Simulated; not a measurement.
# Relaxing random alloy of the zinc-blende GaP-GaAs line, x = 0.375 (64 atoms), part 2 of 3

How does random alloy of the zinc-blende GaP-GaAs line, x = 0.375 (64 atoms) relax, and what do bonds, charges and levels look like afterwards?

Kohn-Sham DFT, PBE, PAW (set soft_2), plane waves.

The cell: 32 Ga, 20 P and 12 As. The host structure and its lattice constant were typed by rule, without a check against the phase diagram. Only the Γ point is sampled in the main run, in a cell whose shortest periodic width is 11 Å.

So far. Step 3 (Cell and atoms relaxed): The relaxation changed the energy by -15.7 meV/atom, and atoms moved by 0.059 Å r.m.s., 0.11 Å at most.

### 4. Structure statistics after relaxation

Bonds before and after, by the cutoffs listed below:

```csv
pair,bonds before,bonds after,mean before (Å),mean after (Å),spread before (Å),spread after (Å)
Ga-P,80,80,2.425,2.400,0.025,0.008
Ga-As,48,48,2.425,2.468,0.029,0.008
```

Density 4.43 g/cm³, 21.95 Å³ an atom.

g(r), total and by pair (bins of 0.2 Å):

```csv
r (Å),total,Ga-Ga,Ga-P,Ga-As,P-P,P-As,As-As
2.30,1.74,0.00,5.55,0.00,0.00,0.00,0.00
2.50,4.18,0.00,6.55,11.40,0.00,0.00,0.00
2.70,0.00,0.00,0.00,0.00,0.00,0.00,0.00
2.90,0.00,0.00,0.00,0.00,0.00,0.00,0.00
3.10,0.00,0.00,0.00,0.00,0.00,0.00,0.00
3.30,0.00,0.00,0.00,0.00,0.00,0.00,0.00
3.50,0.00,0.00,0.00,0.00,0.00,0.00,0.00
3.70,0.00,0.00,0.00,0.00,0.00,0.00,0.00
3.90,5.57,9.91,0.00,0.00,12.91,12.80,9.35
4.10,1.12,3.47,0.00,0.00,0.00,1.44,2.40
4.30,0.00,0.00,0.00,0.00,0.00,0.00,0.00
4.50,0.98,0.00,2.09,1.75,0.00,0.00,0.00
4.70,3.89,0.00,7.64,8.02,0.00,0.00,0.00
4.90,0.00,0.00,0.00,0.00,0.00,0.00,0.00
5.10,0.00,0.00,0.00,0.00,0.00,0.00,0.00
5.30,0.00,0.00,0.00,0.00,0.00,0.00,0.00
5.50,0.79,1.70,0.00,0.00,1.71,1.35,1.25
5.70,0.88,1.65,0.00,0.00,1.68,1.91,2.21
5.90,0.01,0.00,0.02,0.00,0.00,0.00,0.00
6.10,2.76,0.00,5.54,5.50,0.00,0.00,0.00
6.30,0.04,0.00,0.07,0.11,0.00,0.00,0.00
6.50,0.00,0.00,0.00,0.00,0.00,0.00,0.00
6.70,0.32,1.24,0.00,0.00,0.00,0.00,0.34
6.90,4.13,7.66,0.00,0.00,8.55,9.49,7.60
7.10,0.12,0.00,0.25,0.23,0.00,0.00,0.00
7.30,2.52,0.00,5.02,5.07,0.00,0.00,0.00
7.50,0.00,0.00,0.00,0.00,0.00,0.00,0.00
7.70,0.02,0.09,0.00,0.00,0.00,0.00,0.00
```

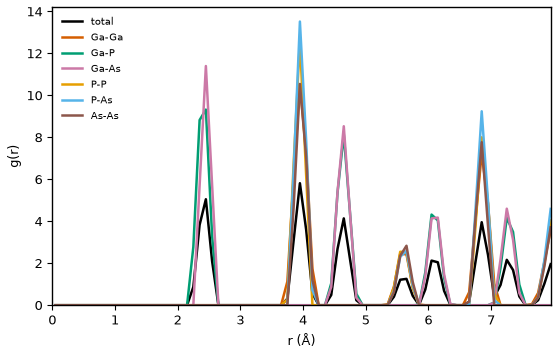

Pair distribution functions, lightly smoothed.

Bonds by pair of elements; cutoffs follow the first minimum of g(r), held within bounds set by covalent radii, and pairs that aren't listed don't count as bonded:

```csv
pair A-B,cutoff (Å),bonds,mean length (Å),spread (Å),shortest (Å),B about A,A about B
Ga-P,2.83,80,2.4,0.008,2.38,2.5,4
Ga-As,2.88,48,2.47,0.008,2.46,1.5,4
```

How many atoms have how many bonded neighbours:

```csv
element,mean,4
As,4,12
Ga,4,32
P,4,20
```

Bond angles (no mean is given where the spread exceeds 20°):

```csv
angle,count,mean (°),spread (°)
Ga-P-Ga,120,110,1.1
As-Ga-P,96,109,1.1
P-Ga-P,72,110,1
Ga-As-Ga,72,110,1
As-Ga-As,24,108,0.8
```

Rings of the network by King's shortest-path rule, up to 12 atoms, one path for each pair of neighbours; H, halogens, alkali and alkaline-earth atoms are left out, and the last column divides by all other atoms, bonded or not:

```csv
ring size (atoms),rings,per network atom
6,128,2
```

First main peaks of g(r), for some of the pairs, lie near 3.96 Å (Ga-Ga), 2.40 Å (Ga-P), 2.48 Å (Ga-As), 3.95 Å (P-P), 3.96 Å (P-As) and 3.98 Å (As-As). Counting bonds as in the table, all As atoms have 4, all Ga atoms have 4 and all P atoms have 4 bonded neighbours. The Ga-P-Ga angle averages 110° with a spread of 1.1°. All rings counted have 6 atoms.

### 5. Single point at the relaxed geometry

The electronic structure is read at the final geometry, in a run of its own.

input.yaml

```yaml
crystal:
  lattice:
    - [11.20033, -0.00085, 0.00049]
    - [-0.00085, 11.20021, 0.00036]
    - [0.00049, 0.00036, 11.20006]
  atoms:
    - { symbol: Ga, position: [0.00247, 0.99669, 0.00302] }
    - { symbol: P, position: [0.12392, 0.12522, 0.12398] }
    - { symbol: Ga, position: [0.99894, 0.25017, 0.24337] }
    - { symbol: As, position: [0.12495, 0.37529, 0.37518] }
    [... 54 atom lines left out ...]
    - { symbol: Ga, position: [0.49957, 0.74939, 0.74342] }
    - { symbol: As, position: [0.62707, 0.87306, 0.87515] }
    - { symbol: Ga, position: [0.74709, 0.50466, 0.75419] }
    - { symbol: P, position: [0.87516, 0.62518, 0.87511] }
    - { symbol: Ga, position: [0.75076, 0.74952, 0.49997] }
    - { symbol: P, position: [0.87709, 0.87205, 0.62412] }
kpoints:
  mp_grid: { grid: [1, 1, 1] }
hamiltonian:
  xc: pbe
scf:
  occupations: { method: fermi_dirac, width: 0.025 }
output:
  forces: true
  stress: true
  populations: true
  dos:
    method: { smearing: { sigma: 0.08 } }
    de: 0.05
    projected: { site_lists: { As: [As], Ga: [Ga], P: [P] } }
  eigenvalues: true
  write_density: true
  write_potential: true
  volumetric_format: npy
```

Command:

```sh
$ dft run input.yaml --threads 4 --pin off --max-ram 8192MiB --backend cpu --events-out ev --progress --plain --runs-dir out
```

Numbers of over 12 decimals in the logs are rounded to 6 here.

Output:

```text
[...]
Crystal: 64 atoms, lattice volume = 1405.003 Å³
Basis set: ecut = 420 eV, 27609 PW (Γ), exchange–correlation on 150×150×150 points (8 copies of the dense FFT grid, shifted against one another)
Bands: 418, of which v1, the nominal top of the filled ones, is band 348 counted from 1 (347 counted from 0)
Symmetry: 1 space group operations
[...]
k-points: 1
[...]
SCF iter   1: F=—  HF=-194463.796479 eV  |F-HF|=—  |Δ(HF+E_count)|=         —  Δρ=1.79e-3  dr2=3.15e-2  ethr=1.77e-3  ⟨swp⟩=7.0  Hψ=1556  notcnv=0  defer=24
[...]
SCF iter   8: F=-194463.740890 eV  HF=-194463.740890 eV  |F-HF|=2.23e-8  |Δ(HF+E_count)|=   9.73e-7  Δρ=1.47e-6  dr2=8.21e-8  ethr=1.44e-11  ⟨swp⟩=17.0  Hψ=3364  notcnv=0
SCF 1 converged in 8 iterations: F = -194463.740890 eV  dr2 = 8.21e-8
[...]
SCF converged after 8 iterations
Free energy (F): -194463.740890 eV
[...]
Internal energy: -194463.740890 eV  (E = F + TS)
E sigma→0 (E₀):  -194463.740890 eV
Entropy (-TS):   -0.000000 eV (-0.000 meV/atom)
Fermi energy:    7.596621 eV
[...]
--- Forces (eV/Å), atoms counted from 1 ---
  atom   1  Ga     0.00024887    -0.00061337    -0.00069168
  atom   2  P      0.00056417    -0.00084423     0.00024641
  atom   3  Ga    -0.00070614     0.00087148     0.00016542
  atom   4  As    -0.00125959     0.00113593    -0.00051894
  atom   5  Ga     0.00022460     0.00040133    -0.00078937
  atom   6  As     0.00064248     0.00119434     0.00062814
  atom   7  Ga    -0.00055295    -0.00075120     0.00040510
  atom   8  P      0.00081491    -0.00064499    -0.00159498
  atom   9  Ga    -0.00032357     0.00037733     0.00081372
  atom  10  P      0.00089988     0.00054570    -0.00067503
  atom  11  Ga    -0.00043684    -0.00094256     0.00030139
  atom  12  P      0.00029164     0.00160100    -0.00006543
  atom  13  Ga    -0.00041785    -0.00078030     0.00003169
  atom  14  As    -0.00203988    -0.00025928    -0.00015836
[...]
atom  63  Ga     0.00031131     0.00075690    -0.00041204
  atom  64  P     -0.00007783     0.00104049    -0.00080804
  max |Σ_I F_I| component: 4.69e-6 eV/Å
--- Stress (GPa, compression-positive) ---
       -0.003627      -0.000026       0.000026
       -0.000026      -0.002882       0.001085
        0.000026       0.001085      -0.002904
  P = ⅓ Tr σ = -0.0031 GPa (-0.031 kbar)
--- Band table (eV) ---
[...]
--- Löwdin populations: 64 sites ---
  site symbol       q [e]
     0     Ga     12.9186
     1      P      5.0288
     2     Ga     12.9221
[...]
63      P      5.0305
  spilling = 0.002032 (of n_electrons = 696.000000)
```

The job ended after 23 s (4 threads of Arm Neoverse V2, shared host; peak memory 1.9 GiB).

The run gave:

* free energy: -194463.7409 eV
* free energy per atom: -3038.4960 eV/atom
* SCF cycles: 8
* pressure: -0.003138 GPa
* r.m.s. force component: 0.00077 eV/Å
* longest force: 0.00294 eV/Å
* Fermi energy: 7.597 eV
* gap (highest filled to lowest empty level): 0.9565 eV
* spilling of the projection: 0.002032

Löwdin charges by element (they lack the spilled electrons, 0.022 e an atom on average):

```csv
element,coordination,atoms,mean charge (e),spread,least,most
As,all,12,-0.0454,8.0e-4,-0.0468,-0.0441
Ga,all,32,0.0796,0.0025,0.0751,0.0831
P,all,20,-0.0293,7.0e-4,-0.0305,-0.0284
```

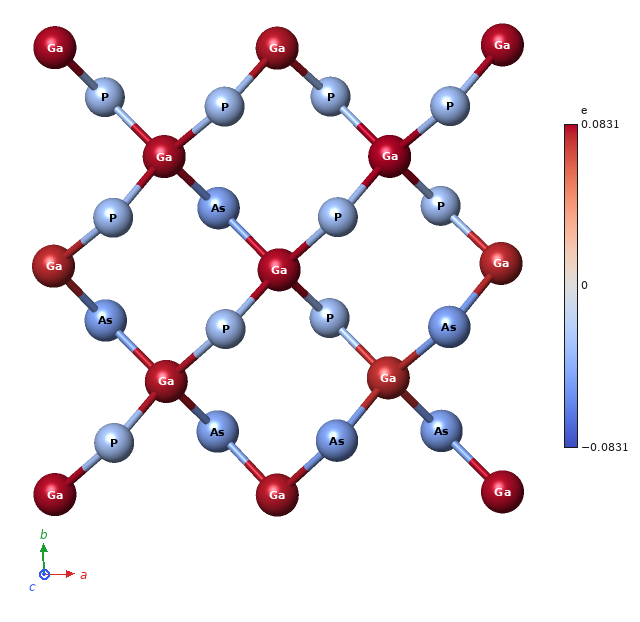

Atoms coloured by Löwdin charge. Drawn is a slice 5 Å thick, seen along the normal of the ab plane.

States in the cell by windows of 1 eV, zero at the Fermi level; the larger projections on atomic orbitals stand beside the total:

```csv
from (eV),to (eV),total,P p,Ga p,As p,Ga s,P s,As s
-14,-13,0.0,0.0,0.0,0.0,0.0,0.0,0.0
-13,-12,2.5,0.0,0.1,0.0,1.0,0.7,0.7
-12,-11,34.0,0.8,7.5,0.5,6.4,8.8,9.0
-11,-10,25.7,0.2,6.6,0.1,1.8,11.3,4.9
-10,-9,1.8,0.0,0.5,0.0,0.0,1.1,0.1
-9,-8,0.0,0.0,0.0,0.0,0.0,0.0,0.0
-8,-7,11.8,3.8,0.5,1.4,5.8,0.0,0.0
-7,-6,18.2,5.1,1.6,2.8,8.1,0.3,0.3
-6,-5,20.0,5.2,2.1,3.1,6.9,1.7,0.8
-5,-4,14.4,5.2,1.3,1.7,3.6,1.5,0.8
-4,-3,56.0,21.4,20.1,12.2,1.3,0.3,0.1
-3,-2,23.0,11.3,6.7,4.7,0.0,0.0,0.0
-2,-1,42.6,17.3,10.9,13.9,0.0,0.0,0.0
-1,0,6.0,2.9,0.7,2.3,0.0,0.0,0.0
0,1,11.2,0.6,2.6,0.3,4.0,2.1,1.2
1,2,22.8,3.2,8.1,2.0,5.1,1.2,0.6
2,3,34.8,5.6,10.8,3.1,6.7,3.0,1.6
3,4,16.5,3.7,7.3,1.1,2.2,0.2,0.1
```

Between -26 and -14 eV lie 320 more states.

The stored curve holds about 576 of the 696 electrons; the rest, give or take the few that broadening carries across the Fermi level, lie in deeper levels below its range.

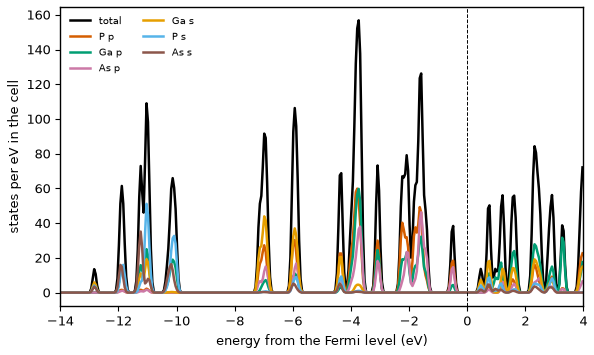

Total and projected density of states, with the broadening of the input.

The levels nearest the highest filled one (over half full), pooled over k-points and spins:

```csv
level less the highest filled one (eV),occupation
-0.937,2
-0.931,2
-0.921,2
-0.0255,2
-0.0199,2
0,2
0.957,0
1.22,0
1.23,0
1.23,0
1.24,0
1.46,0
```

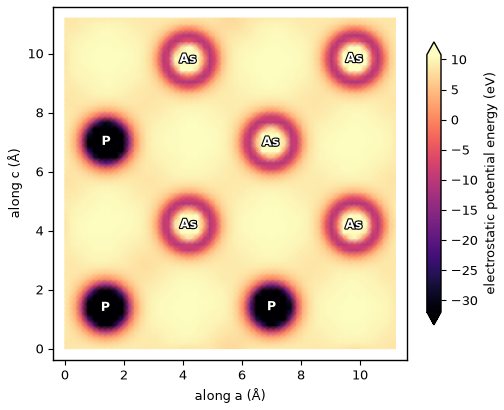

Electrostatic potential energy in the ac plane at fractional y = 0.123, with atoms of P and As within 0.2 Å of it. With pseudopotentials it is smooth inside the atoms' cores, unlike the true potential.

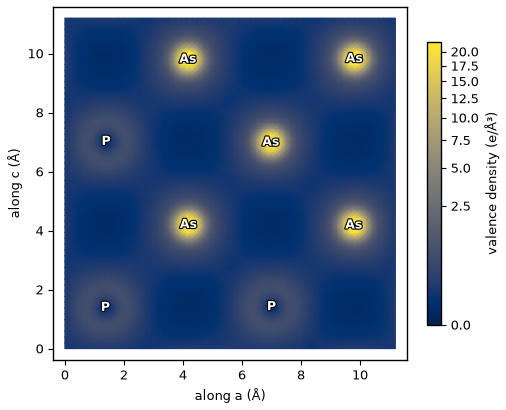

Valence density in the ac plane at fractional y = 0.123, with atoms of P and As within 0.2 Å of it. It is the smooth field of the valence electrons, not physical close to the nuclei. The colour scale is stretched toward low values.

Mean Löwdin charges: As -0.05, Ga +0.08, P -0.03 e. Charges this small depend on the projection, at times even in sign.

Local excerpt of 8 atoms (numbers count through the whole input) about Ga45, picked at random; x, y, z are measured from there.

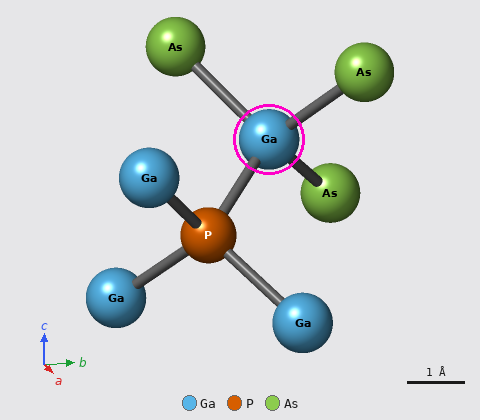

The atoms of the table, within 3.9 Å (arrows a, b, c point along x, y, z); some may hide others; the central atom is ringed.

```csv
atom,x,y,z,distance (Å),bonds,Löwdin charge (e)
Ga45,0.00,0.00,0.00,0.00,4,0.08
P64,1.37,-1.40,-1.37,2.39,4,-0.03
As46,1.36,1.44,1.46,2.46,4,-0.05
As60,-1.43,-1.39,1.44,2.46,4,-0.05
As42,-1.47,1.43,-1.37,2.47,4,-0.05
Ga9,2.77,0.01,-2.72,3.89,4,0.08
Ga27,2.74,-2.78,0.05,3.90,4,0.08
Ga63,-0.05,-2.77,-2.76,3.92,4,0.08
```

The column of bonds counts only the pairs Ga-P within 2.83 Å, Ga-As within 2.88 Å; other neighbours, such as metal atoms beside each other in a compound, aren't counted, and periodic images can show an atom twice.

### 6. K-mesh 2×2×2

Large cells are often run on few k-points; this run checks whether the reference had enough.

Changes to input.yaml since step 5:

```diff
@@ -8,3 +8,3 @@
 kpoints:
-  mp_grid: { grid: [1, 1, 1] }
+  mp_grid: { grid: [2, 2, 2] }
 hamiltonian:
@@ -22,4 +22 @@
   eigenvalues: true
-  write_density: true
-  write_potential: true
-  volumetric_format: npy
```

Output:

```text
[...]
Crystal: 64 atoms, lattice volume = 1405.003 Å³
Basis set: ecut = 420 eV, 27609 PW (Γ), exchange–correlation on 150×150×150 points (8 copies of the dense FFT grid, shifted against one another)
Bands: 418, of which v1, the nominal top of the filled ones, is band 348 counted from 1 (347 counted from 0)
Symmetry: 1 space group operations
[...]
k-points: 8
[...]
SCF iter   1: F=—  HF=-194469.037246 eV  |F-HF|=—  |Δ(HF+E_count)|=         —  Δρ=1.52e-3  dr2=5.38e-2  ethr=1.77e-3  ⟨swp⟩=7.0  Hψ=12507  notcnv=0  defer=222
[...]
SCF iter   7: F=—  HF=-194468.980691 eV  |F-HF|=—  |Δ(HF+E_count)|=   3.06e-7  Δρ=5.70e-6  dr2=4.68e-7  ethr=5.73e-10  ⟨swp⟩=3.0  Hψ=6135  notcnv=0  defer=468
SCF iter   8: F=-194468.980691 eV  HF=-194468.980691 eV  |F-HF|=3.82e-8  |Δ(HF+E_count)|=   7.93e-7  Δρ=1.84e-6  dr2=4.26e-8  ethr=1.44e-11  ⟨swp⟩=11.8  Hψ=17005  notcnv=0
SCF 1 converged in 8 iterations: F = -194468.980691 eV  dr2 = 4.26e-8
[...]
SCF converged after 8 iterations
Free energy (F): -194468.980691 eV
[...]
Internal energy: -194468.980691 eV  (E = F + TS)
E sigma→0 (E₀):  -194468.980691 eV
Fermi energy:    7.553398 eV
[...]
Σ components = -194468.980691   (vs F -194468.980691, Δ=0.00e0)
--- Forces (eV/Å), atoms counted from 1 ---
  atom   1  Ga     0.01505286    -0.01879759     0.01583866
  atom   2  P      0.00568117    -0.00090525     0.00012779
  atom   3  Ga    -0.00235992     0.00324081    -0.02982701
  atom   4  As    -0.00262306    -0.00318582     0.00216511
[...]
atom  64  P     -0.00567521     0.00870084    -0.00060617
  max |Σ_I F_I| component: 2.81e-6 eV/Å
--- Stress (GPa, compression-positive) ---
       -0.268851       0.001449      -0.000859
        0.001449      -0.268109       0.000091
       -0.000859       0.000091      -0.267512
  P = ⅓ Tr σ = -0.2682 GPa (-2.682 kbar)
--- Band table (eV; the first three rows and the last of 8) ---
[...]
--- Löwdin populations: 64 sites ---
  site symbol       q [e]
     0     Ga     12.9392
     1      P      5.0072
     2     Ga     12.9430
[...]
63      P      5.0090
  spilling = 0.002116 (of n_electrons = 696.000000)
```

It took 3.8 min on 4 threads; peak memory 6.4 GiB.

The program notes that it cut back its work space to fit the memory limit.

Geometry and reference: those of the single point at the relaxed geometry.

Forces differ from those of the single point at the relaxed geometry by 11 meV/Å r.m.s.; the energy by -82 meV/atom, the pressure by -0.27 GPa and the gap by +0.014 eV. It took 3.8 min and 8 cycles; the reference's time can't be set against it, since the two runs asked for unlike analyses.

(Continued in part 3 of 3.)

[Logs are printed without paths, hosts, clocks, repeated set-up lines and the standing remarks that a program may print on its own settings, such as how far it seeks lower states.]

[Hosts, paths, dates, database ids (printed as entryN), source tags and the programs' standing remarks are cut or masked in the printed files.]
